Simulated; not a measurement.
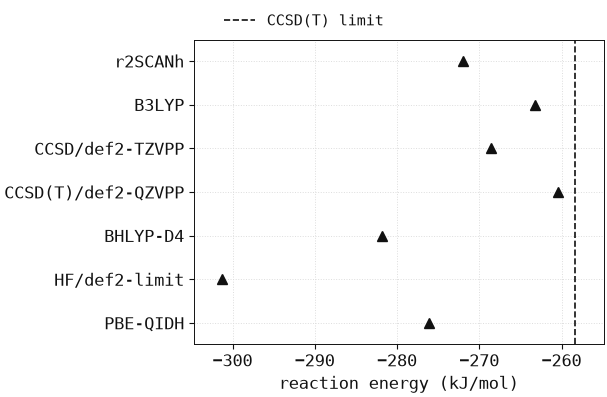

Electronic reaction energy of KNH₂ ([NH2][K]) + HBr (Br) → KBr ([K][Br]) + NH₃ (N) (SMILES in brackets) at several levels (functionals in def2-TZVPP unless a basis is named), isolated molecules at PBE0-D4 triple-zeta geometries, minima by their frequencies, no zero-point or thermal terms. The line is frozen-core CCSD(T) at the basis limit (MP2 extrapolated from triple and quadruple zeta, plus CCSD(T) less MP2 in a smaller set). PBE-QIDH holds a correlation term that converges slowly with the basis, so part of the distance to the limit is basis error. No dispersion term is added to r2SCANh, B3LYP and PBE-QIDH. The distance of CCSD/def2-TZVPP and CCSD(T)/def2-QZVPP to the limit includes basis error. The limit lies 5.3 kJ/mol from CCSD(T)/def2-TZVPP, so the line itself is uncertain by a part of that.

**What range do the values span, the line included?**

From −301.3 kJ/mol (HF/def2-limit) to −258.3 kJ/mol (CCSD(T) limit).

**Give the values.**

```
             level  kJ/mol  less CCSD(T) limit
           r2SCANh  −272.0               −13.7
             B3LYP  −263.2                −4.9
   CCSD/def2-TZVPP  −268.5               −10.2
CCSD(T)/def2-QZVPP  −260.4                −2.1
          BHLYP-D4  −281.9               −23.5
     HF/def2-limit  −301.3               −42.9
          PBE-QIDH  −276.1               −17.7
     CCSD(T) limit  −258.3                 0.0
```

Known limits of this run: no scalar relativity up to krypton; outer-core shells are correlated without core-valence functions, which makes the correlated values less sure.
